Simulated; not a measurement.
Run report: BH₂, energy and gradient calculation

System: BH₂, multiplicity 2, SMILES [BH2].
Method: PBE0-DH/6-311G*, ROKS, dispersion D4.

The geometry comes from this level: PBE0-D4/def2-TZVP.

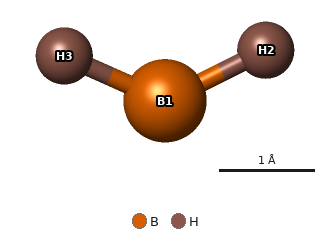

Figure 1. The structure (ball-and-stick view, seen at a tilt; atoms are numbered from 1 in the order of the input).

### Input
```yaml
crystal:
  periodic: [false, false, false]
  atoms:
    - {symbol: B, position_ang: [0.265070, -0.167660, 0.129730]}
    - {symbol: H, position_ang: [0.292070, 1.014920, 0.270850]}
    - {symbol: H, position_ang: [-0.557150, -0.847260, -0.400590]}
basis:
  gaussian:
    orbitals: 6-311G_st_.json
magnetization:
  spin_polarized: false
  initial_magnetization: 1
correlation:
  electrons: all
hamiltonian:
  xc: {name: PBE0-DH}
  dispersion: {method: d4, functional: pbe}
  pseudopotentials:
    relativity: none
output:
  forces: true
  orbitals: {seedname: orbitals}
```

Command:
```bash
dft run run.yaml --threads 1 --pin off --max-ram 3480MiB --events-out events.jsonl --progress --plain --runs-dir runs
```

### What the program printed
```
Error: restricted open shells have singles, which a functional gives no weight; leave the orbitals' class out
```

### What the run reported

| quantity | value |
| --- | --- |
| outcome | refused by the program |
| hardware | 1 thread of Arm Neoverse V2, 24 GiB of memory available, shared host |

### Diagnosis

The program refused the input: “restricted open shells have singles, which a functional gives no weight; leave the orbitals' class out”

Run time: the run behind this (3 atoms in its input) lasted 0.02 s of wall time on one thread of Arm Neoverse V2. The machine was shared, so the time is rough. The program was a development build.
